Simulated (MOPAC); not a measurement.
# C2H4F (SMILES C[CH]F) at MNDOD

What is the electrostatic solvation energy at fixed shape (COSMO, thf) of C2H4F at MNDOD? 

Program for the calculation: MOPAC 23.2.5.

5 further runs of the same task are left out: 5 set aside as unsound or not needed.

## 1. Starting point

The species is C2H4F (7 atoms), meant as a doublet with charge 0. SMILES: `C[CH]F`. Geometry: relaxed at GFN2-xTB.

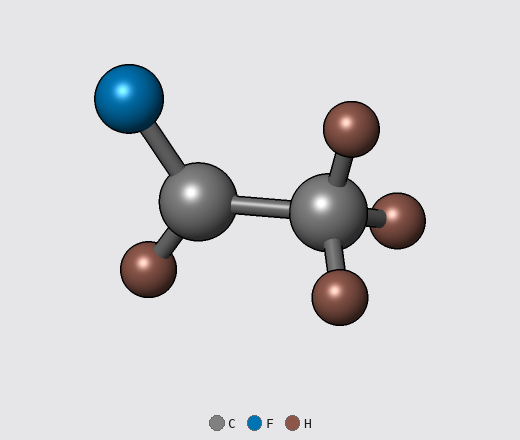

Viewed from a chosen angle; carbon grey, fluorine blue, hydrogen brown.

## 2. Energy and forces at MNDOD

mol.mop

```
MNDOD DOUBLET 1SCF GRADIENTS AUX(PRECISION=9) THREADS=1
MNDOD gradient

C     -0.536130     0.344390    -0.128570
C      0.687570    -0.444990     0.061200
F      1.056810    -0.779810     1.312790
H     -1.251700    -0.180120    -0.768870
H     -0.322880     1.302850    -0.612910
H     -0.999980     0.534210     0.836120
H      1.366320    -0.776520    -0.699770
```

The run is started by

```sh
$ mopac mol.mop
```

mol.out:

```text
MOPAC v23.2.5
MNDOD CALCULATION RESULTS
[...]
           Empirical Formula: C2 H4 F  =     7 atoms
      MOLECULAR POINT GROUP   :   Cs
[...]
     SCF FIELD WAS ACHIEVED
[...]
          FINAL HEAT OF FORMATION =        -42.09691 KCAL/MOL =    -176.13348 KJ/MOL
          COSMO AREA              =         81.95 SQUARE ANGSTROMS
          COSMO VOLUME            =         63.71 CUBIC ANGSTROMS
          GRADIENT NORM           =        100.39593          =       37.94609 PER ATOM
          IONIZATION POTENTIAL    =          9.615728 EV
          ALPHA SOMO LUMO (EV)    =         -9.616  3.616
          BETA  SOMO LUMO (EV)    =        -13.188  0.700
          NO. OF ALPHA ELECTRONS  =         10
          NO. OF BETA  ELECTRONS  =          9
          MOLECULAR WEIGHT        =         47.0520         POINT GROUP:  Cs
[...]
                             CARTESIAN COORDINATES
   1    C       -0.536130000     0.344390000    -0.128570000
   2    C        0.687570000    -0.444990000     0.061200000
   3    F        1.056810000    -0.779810000     1.312790000
   4    H       -1.251700000    -0.180120000    -0.768870000
   5    H       -0.322880000     1.302850000    -0.612910000
   6    H       -0.999980000     0.534210000     0.836120000
   7    H        1.366320000    -0.776520000    -0.699770000
           Empirical Formula: C2 H4 F  =     7 atoms
      MOLECULAR POINT GROUP   :   Cs
[...]
              NET ATOMIC CHARGES AND DIPOLE CONTRIBUTIONS
  ATOM NO.   TYPE          CHARGE      No. of ELECS.   s-Pop       p-Pop
    1          C           0.054899        3.9451     1.19517     2.74993
    2          C           0.007256        3.9927     1.24698     2.74577
    3          F          -0.188774        7.1888     1.88442     5.30435
    4          H           0.011247        0.9888     0.98875
    5          H           0.010827        0.9892     0.98917
    6          H           0.016044        0.9840     0.98396
    7          H           0.088501        0.9115     0.91150
 DIPOLE           X         Y         Z       TOTAL
 POINT-CHG.    -0.656     0.551    -1.528     1.752
 HYBRID         0.072    -0.015    -0.101     0.125
 SUM           -0.584     0.536    -1.629     1.812
[...]
                    (S**2)  =    0.757233
[...]
 * JOB ENDED NORMALLY *
[...]
```

Wall time 0.04 s (1 thread of AMD EPYC 9R14 (Zen 4), shared host).

## 3. Energy and forces at MNDOD (COSMO thf)

input.mop

```
DOUBLET 1SCF GRADIENTS EPS=7.43 UHF MNDOD AUX(PRECISION=9) THREADS=1
C2H4F charge 0

C     -0.536130     0.344390    -0.128570
C      0.687570    -0.444990     0.061200
F      1.056810    -0.779810     1.312790
H     -1.251700    -0.180120    -0.768870
H     -0.322880     1.302850    -0.612910
H     -0.999980     0.534210     0.836120
H      1.366320    -0.776520    -0.699770
```

The run is started by

```sh
$ mopac input.mop
```

input.out:

```text
MOPAC v23.2.5
MNDOD CALCULATION RESULTS
[...]
           Empirical Formula: C2 H4 F  =     7 atoms
      MOLECULAR POINT GROUP   :   Cs
[...]
     SCF FIELD WAS ACHIEVED
[...]
          FINAL HEAT OF FORMATION =        -43.73491 KCAL/MOL =    -182.98686 KJ/MOL
          VAN DER WAALS AREA      =         81.95 SQUARE ANGSTROMS
          DIELECTRIC ENERGY       =         -0.07782 EV
          COSMO AREA              =         81.95 SQUARE ANGSTROMS
          COSMO VOLUME            =         63.71 CUBIC ANGSTROMS
          GRADIENT NORM           =         91.86104          =       34.72021 PER ATOM
          IONIZATION POTENTIAL    =          9.559599 EV
          ALPHA SOMO LUMO (EV)    =         -9.560  3.748
          BETA  SOMO LUMO (EV)    =        -13.151  0.781
          NO. OF ALPHA ELECTRONS  =         10
          NO. OF BETA  ELECTRONS  =          9
          MOLECULAR WEIGHT        =         47.0520         POINT GROUP:  Cs
[...]
                             CARTESIAN COORDINATES
   1    C       -0.536130000     0.344390000    -0.128570000
   2    C        0.687570000    -0.444990000     0.061200000
   3    F        1.056810000    -0.779810000     1.312790000
   4    H       -1.251700000    -0.180120000    -0.768870000
   5    H       -0.322880000     1.302850000    -0.612910000
   6    H       -0.999980000     0.534210000     0.836120000
   7    H        1.366320000    -0.776520000    -0.699770000
           Empirical Formula: C2 H4 F  =     7 atoms
      MOLECULAR POINT GROUP   :   Cs
[...]
              NET ATOMIC CHARGES AND DIPOLE CONTRIBUTIONS
  ATOM NO.   TYPE          CHARGE      No. of ELECS.   s-Pop       p-Pop
    1          C           0.053946        3.9461     1.19530     2.75076
    2          C           0.009114        3.9909     1.25031     2.74058
    3          F          -0.211035        7.2110     1.88318     5.32785
    4          H           0.016999        0.9830     0.98300
    5          H           0.016765        0.9832     0.98323
    6          H           0.012279        0.9877     0.98772
    7          H           0.101931        0.8981     0.89807
 DIPOLE           X         Y         Z       TOTAL
 POINT-CHG.    -0.698     0.602    -1.767     1.993
 HYBRID         0.074    -0.020    -0.066     0.101
 SUM           -0.624     0.582    -1.832     2.021
[...]
                    (S**2)  =    0.757279
[...]
 * JOB ENDED NORMALLY *
[...]
```

It took 0.04 s on 1 thread of AMD EPYC 9R14 (Zen 4), shared host.

## 4. Results

Level: MNDOD.

```
                                             quantity           value
                             gas phase: dipole moment          1.81 D
                gas phase: HOMO energy (over α and β)        -9.62 eV
                gas phase: LUMO energy (over α and β)         0.70 eV
 gas phase: heat of formation at this unrelaxed shape  -42.1 kcal/mol
                                      gas phase: ⟨S²⟩           0.757
                  gas phase: largest force on an atom      3.349 eV/Å
                            COSMO, thf: dipole moment          2.02 D
               COSMO, thf: HOMO energy (over α and β)        -9.56 eV
               COSMO, thf: LUMO energy (over α and β)         0.78 eV
COSMO, thf: heat of formation at this unrelaxed shape  -43.7 kcal/mol
                                     COSMO, thf: ⟨S²⟩           0.757
                 COSMO, thf: largest force on an atom      3.050 eV/Å
     energy change from gas to solvent at fixed shape       -0.071 eV
```

The solvent model (COSMO, thf) lowers the energy by 0.07 eV (−1.6 kcal/mol) at the same shape. It holds the electrostatic part alone, without cavity or dispersion terms. The largest force (COSMO, thf) is 3.05 eV/Å: the shape isn't a stationary point for this species at this level. The largest force (gas phase) is 3.35 eV/Å: the shape isn't a stationary point for this species at this level.
